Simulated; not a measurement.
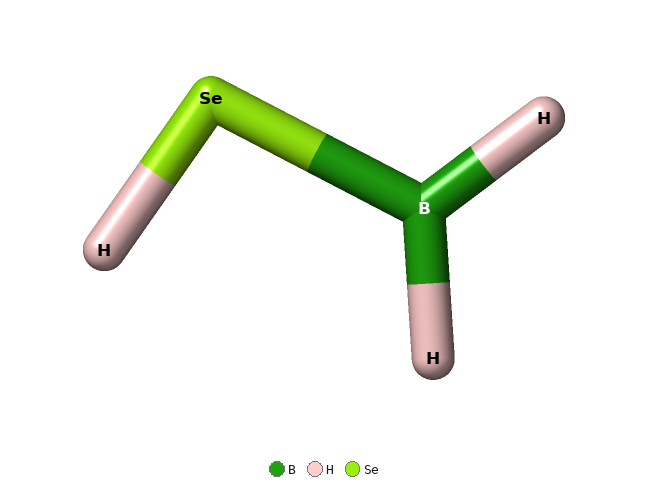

The geometry was computed by an optimisation with PBE0-D4/def2-TZVP. Level of theory: RKS PBE0-D4/def2-TZVP.

**Estimate the dipole moment.**

0.70 D.

**Estimate the harmonic zero-point energy.**

75.8 kJ/mol.

Cost: the PBE0-D4/def2-TZVP vibrational analysis behind this (5 atoms in its input) took 13 s of wall time on 4 threads of Arm Neoverse V2. The host was shared with other jobs. The program was a development build.
